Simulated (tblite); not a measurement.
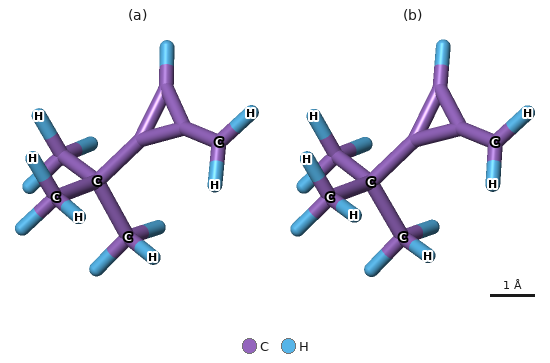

The structure of C8H12 before (left) and after (right) a relaxation, at one scale.

Style: stick. Shown from a free direction.

Theory: tblite, GFN2-xTB geometry optimisation, gas phase. 

### Summarise the run.

An H atom moves most after the best rigid fit: 0.090 Å. By element the largest moves are H 0.090 Å, C 0.048 Å. Among the contacts that change: C–C 1.376 → 1.451 Å, C–C 1.395 → 1.449 Å, C–C 1.456 → 1.476 Å, C–H 1.046 → 1.063 Å. Bond angles that change, for instance: C–C–H 154.6° → 147.9°, C–C–H 145.0° → 149.3°, C–C–C 57.8° → 54.5°. Over 39 geometry steps the energy falls by 0.241 eV.
